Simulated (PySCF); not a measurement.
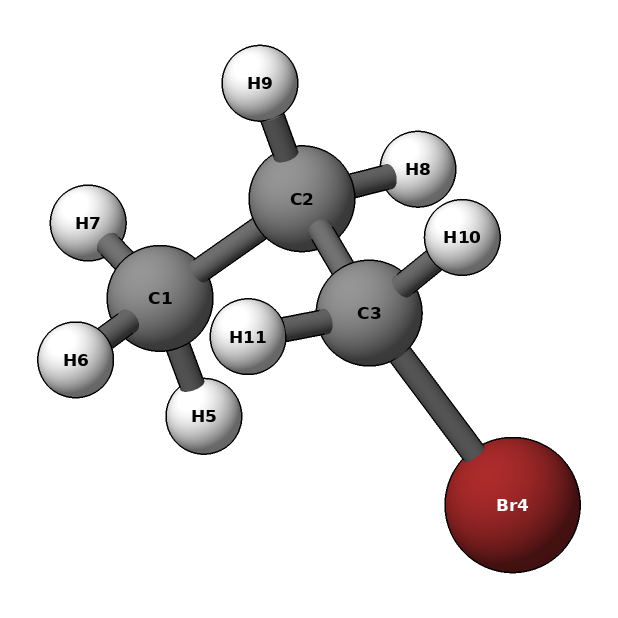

The questions are on isotropic NMR shieldings of the H atoms. Geometry: a frame of a GFN2-xTB molecular-dynamics simulation, not a minimum. Properties computed with GIAO PBE0/pcSseg-1 NMR shielding, non-relativistic, gas phase (PySCF 2.14.0).

List the isotropic NMR shieldings of the H atoms.

```json
{"atom": "H5", "σ (ppm)": "30.16"}
{"atom": "H6", "σ (ppm)": "31.22"}
{"atom": "H7", "σ (ppm)": "31.33"}
{"atom": "H8", "σ (ppm)": "28.99"}
{"atom": "H9", "σ (ppm)": "30.12"}
{"atom": "H10", "σ (ppm)": "26.36"}
{"atom": "H11", "σ (ppm)": "27.69"}
```

The PBE0/pcSseg-1 NMR shielding run behind this (11 atoms in its input) took 27 s of wall time on one thread (processor not recorded).
